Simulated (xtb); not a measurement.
# SnH3F (SMILES [F][SnH3]): GFN2-xTB

Aim: the vertical ionisation energy of SnH3F at GFN2-xTB, from 2 runs. 

Program for the calculation: xtb 6.7.1.

11 further runs of the same task are left out: 11 set aside as unsound or not needed.

### Step 1. The system as given

SnH3F: 5 atoms, total charge 0, spin state singlet. As SMILES, `[F][SnH3]`. The coordinates come from a PBE0-D4/def2-TZVP relaxation.

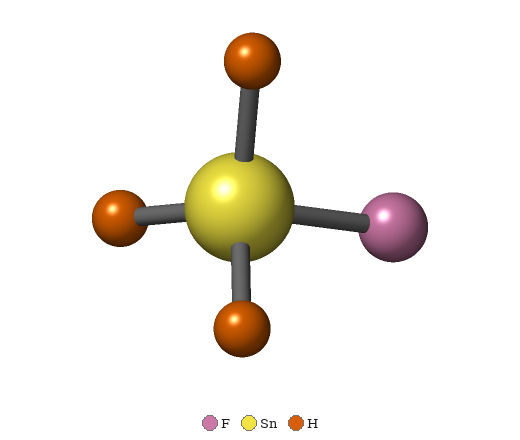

The structure, seen from a chosen angle (fluorine pink, tin yellow, hydrogen orange).

### Step 2. Energy and forces at GFN2-xTB

File .CHRG:

```
0
```

File .UHF:

```
0
```

File struc.xyz:

```xyz
5

F     -1.28500     0.71830     1.00500
Sn     0.10040    -0.06590    -0.07900
H     -0.52840    -0.05480    -1.65910
H      0.31890    -1.62650     0.56060
H      1.44410     0.95520     0.13100
```

Command:

```sh
$ xtb struc.xyz --json --gfn 2 --grad > out.txt
```

Log:

```text
* xtb version 6.7.1
[...]
          :  # basis functions                  17          :
[...]
          :  # electrons                        14          :
[...]
          :  Hamiltonian                  GFN2-xTB          :
[...]
          :  net charge                          0          :
          :  unpaired electrons                  0          :
[...]
   *** convergence criteria satisfied after 12 iterations ***
[...]
         ::                     SUMMARY                     ::
         :::::::::::::::::::::::::::::::::::::::::::::::::::::
         :: total energy              -8.356737071463 Eh    ::
         :: gradient norm              0.012367999952 Eh/a0 ::
         :: HOMO-LUMO gap              6.318684484812 eV    ::
         ::.................................................::
         :: SCC energy                -8.367004467922 Eh    ::
         :: -> isotropic ES            0.017965694084 Eh    ::
         :: -> anisotropic ES          0.000468518036 Eh    ::
         :: -> anisotropic XC         -0.000979305552 Eh    ::
         :: -> dispersion             -0.001458367754 Eh    ::
         :: repulsion energy           0.010267396458 Eh    ::
         :: add. restraining           0.000000000000 Eh    ::
         :: total charge               0.000000000000 e     ::
         :::::::::::::::::::::::::::::::::::::::::::::::::::::
[...]
         7        2.0000           -0.4531987             -12.3322 (HOMO)
         8                         -0.2209914              -6.0135 (LUMO)
[...]
     #   Z          covCN         q      C6AA      α(0)
     1   9 F        0.709    -0.305    12.393     4.157
     2  50 Sn       3.489     0.240   325.378    33.061
     3   1 H        0.927     0.022     2.707     2.573
     4   1 H        0.927     0.022     2.707     2.573
     5   1 H        0.927     0.022     2.707     2.573
[...]
     #   Z sym  total        # sym  WBO       # sym  WBO       # sym  WBO
 ---------------------------------------------------------------------------
     1   9 F    1.150 --     2 Sn   0.937
     2  50 Sn   2.967 --     1 F    0.937     3 H    0.677     4 H    0.677
                             5 H    0.677
     3   1 H    1.000 --     2 Sn   0.677     5 H    0.126     4 H    0.126
     4   1 H    1.000 --     2 Sn   0.677     5 H    0.126     3 H    0.126
     5   1 H    1.000 --     2 Sn   0.677     4 H    0.126     3 H    0.126
 ---------------------------------------------------------------------------
[...]
molecular dipole:
                 x           y           z       tot (Debye)
 q only:        0.838      -0.474      -0.655
   full:        0.908      -0.514      -0.710       3.207
molecular quadrupole (traceless):
[...]
          | TOTAL ENERGY               -8.356737071463 Eh   |
          | GRADIENT NORM               0.012367999952 Eh/α |
          | HOMO-LUMO GAP               6.318684484812 eV   |
           -------------------------------------------------
[...]
```

Standard error:

```text
normal termination of xtb
```

It took 0.042 s on 1 thread of Intel Xeon Platinum 8259CL at 2.50GHz (Skylake/Cascade Lake), shared host.

### Step 3. The doublet cation at the same level

File struc.xyz:

```xyz
5

F     -1.28500000     0.71830000     1.00500000
Sn     0.10040000    -0.06590000    -0.07900000
H     -0.52840000    -0.05480000    -1.65910000
H      0.31890000    -1.62650000     0.56060000
H      1.44410000     0.95520000     0.13100000
```

Command:

```sh
$ xtb -c 1 -u 1 --gfn 2 --grad --parallel 1 -- struc.xyz > xtb.out 2> xtb.err
```

Log, cut to the lines that bear on the results:

```text
* xtb version 6.7.1
[...]
          :  # basis functions                  17          :
[...]
          :  # electrons                        13          :
[...]
          :  Hamiltonian                  GFN2-xTB          :
[...]
          :  net charge                          1          :
          :  unpaired electrons                  1          :
[...]
   *** convergence criteria satisfied after 24 iterations ***
[...]
         ::                     SUMMARY                     ::
         :::::::::::::::::::::::::::::::::::::::::::::::::::::
         :: total energy              -7.781614408826 Eh    ::
         :: gradient norm              0.013254928656 Eh/a0 ::
         :: HOMO-LUMO gap              6.325806953737 eV    ::
         ::.................................................::
         :: SCC energy                -7.791881805284 Eh    ::
         :: -> isotropic ES            0.124857833962 Eh    ::
         :: -> anisotropic ES          0.001006319294 Eh    ::
         :: -> anisotropic XC         -0.000488472572 Eh    ::
         :: -> dispersion             -0.000919420968 Eh    ::
         :: repulsion energy           0.010267396458 Eh    ::
         :: add. restraining           0.000000000000 Eh    ::
         :: total charge               1.000000000000 e     ::
         :::::::::::::::::::::::::::::::::::::::::::::::::::::
[...]
         7        1.4999           -0.7004664             -19.0607 (HOMO)
         8                         -0.4679973             -12.7349 (LUMO)
[...]
molecular dipole:
                 x           y           z       tot (Debye)
 q only:        0.905      -0.530      -0.709
   full:        1.055      -0.614      -0.826       3.747
molecular quadrupole (traceless):
[...]
          | TOTAL ENERGY               -7.781614408826 Eh   |
          | GRADIENT NORM               0.013254928656 Eh/α |
          | HOMO-LUMO GAP               6.325806953737 eV   |
           -------------------------------------------------
[...]
```

Standard error:

```text
normal termination of xtb
```

Run time: 0.043 s. Hardware: 1 thread of Intel Xeon Platinum 8259CL at 2.50GHz (Skylake/Cascade Lake), shared host.

### Step 4. What came out

At GFN2-xTB:

```
                                          quantity         value
                       singlet SnH3F: total energy   -8.35674 Eh
                      singlet SnH3F: dipole moment        3.21 D
                        singlet SnH3F: HOMO energy     -12.33 eV
                        singlet SnH3F: LUMO energy      -6.01 eV
                      singlet SnH3F: HOMO–LUMO gap       6.32 eV
                  singlet SnH3F: dispersion energy  -3.83 kJ/mol
           singlet SnH3F: largest force on an atom    0.425 eV/Å
     singlet SnH3F: mean polarisability (D4 model)    44.9 bohr³
                      doublet cation: total energy   -7.78161 Eh
       doublet cation: HOMO energy (partly filled)     -19.06 eV
                       doublet cation: LUMO energy     -12.73 eV
                 doublet cation: dispersion energy  -2.41 kJ/mol
          doublet cation: largest force on an atom    0.387 eV/Å
    doublet cation: mean polarisability (D4 model)    40.9 bohr³
vertical ionisation energy (to the doublet cation)     15.650 eV
```

In words: Removing an electron at fixed nuclei costs 15.65 eV (361 kcal/mol). The largest force (singlet SnH3F) is 0.43 eV/Å: the shape isn't a stationary point for this species at this level. xTB total energies overstate such differences by several eV unless an empirical shift is taken off; none is applied here. Mulliken charges (singlet SnH3F) run from -0.31 on F1 to +0.24 on Sn2. Mulliken charges (doublet cation) run from -0.10 on F1 to +0.34 on Sn2.
